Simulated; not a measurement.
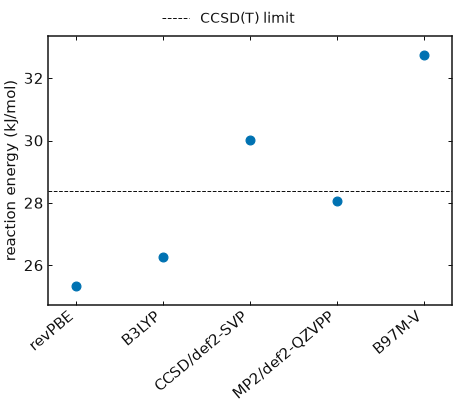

Electronic reaction energy of C₂H₈O₂Sn (C[O][SnH2][O]C) + NH₃ (N) → CH₇NOSn (C[O][SnH2][NH2]) + CH₄O (CO) (SMILES in brackets) at several levels (functionals in def2-TZVPP unless a basis is named), isolated molecules at PBE0-D4 triple-zeta geometries, minima by their frequencies, no zero-point or thermal terms. The line is frozen-core CCSD(T) at the basis limit (MP2 extrapolated from triple and quadruple zeta, plus CCSD(T) less MP2 in a smaller set). No dispersion term is added to revPBE and B3LYP. The distance of CCSD/def2-SVP and MP2/def2-QZVPP to the limit includes basis error. Core potentials past Kr.

What do zero-point energy and temperature add?

Answer. Zero-point change 1.9 kJ/mol; at 298.15 K and 1 bar the CCSD(T) limit plus thermal terms gives an enthalpy of reaction of 28.0 and a free energy of 24.2 kJ/mol (harmonic PBE0-D4 modes, ideal gas).

Give the values.

Answer.
```tsv
level	kJ/mol	less CCSD(T) limit
revPBE	25.3	−3.1
B3LYP	26.3	−2.1
CCSD/def2-SVP	30.0	1.6
MP2/def2-QZVPP	28.1	−0.3
B97M-V	32.8	4.4
CCSD(T) limit	28.4	0.0
```

Caveats: outer-core shells are correlated without core-valence functions, which makes the correlated values less sure; spin-orbit coupling is left out, and with Sn it can shift these values; one conformer of each flexible molecule.
